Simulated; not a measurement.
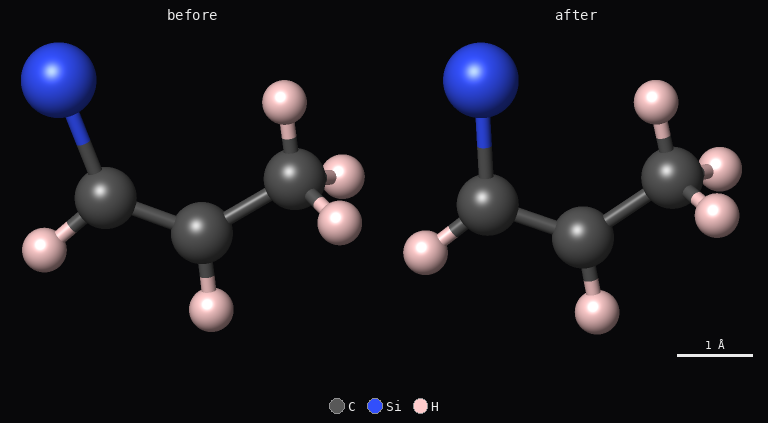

The structure of C3H5Si (charge +1) before (left) and after (right) a relaxation, at one scale.

A ball-and-stick model, seen at a tilt.



These are results of RKS PBE0-D4/def2-TZVP, not measurements.

The input:
```yaml
crystal:
  periodic: [false, false, false]
  atoms:
    - {symbol: C, position_ang: [-0.286110, 1.118398, -1.040316]}
    - {symbol: Si, position_ang: [-1.613459, 0.542130, -2.115109]}
    - {symbol: C, position_ang: [0.458470, 0.464853, -0.074899]}
    - {symbol: C, position_ang: [0.335423, -0.947137, 0.333777]}
    - {symbol: H, position_ang: [-0.047137, 2.196424, -1.210595]}
    - {symbol: H, position_ang: [1.233612, 1.050677, 0.457307]}
    - {symbol: H, position_ang: [0.142140, -1.000278, 1.430330]}
    - {symbol: H, position_ang: [-0.441953, -1.526184, -0.204160]}
    - {symbol: H, position_ang: [1.320829, -1.454697, 0.215299]}
basis:
  gaussian: {orbitals: def2-TZVP}
total_charge: 1
hamiltonian: {xc: pbe0, dispersion: d4}
relax: {f_tol: 0.005, max_steps: 200}
```

Launched with:
```bash
dft run in.yaml --threads 2 --pin off --events-out ev --progress --plain --max-ram 4352MiB
```

Summarise the run.

Answer. The energy falls by 0.080 eV in 10 geometry steps. Largest force component: 0.55 eV/Å at the start, 0.0017 eV/Å at the end. Si2 moves most after the best rigid fit: 0.51 Å. Largest moves by element: Si 0.51 Å, H 0.17 Å, C 0.10 Å. Among the contacts that change: C1–H5 1.117 → 1.088 Å, C1–C3 1.383 → 1.360 Å, C3–H6 1.108 → 1.090 Å, C1–Si2 1.803 → 1.788 Å. Among the angles between lasting bonds that change: Si2–C1–C3 131.4° → 112.7°, Si2–C1–H5 112.0° → 126.9°, C3–C1–H5 116.6° → 120.4°. Cost: 35 s on 2 threads of Arm Neoverse V2, on a shared host.
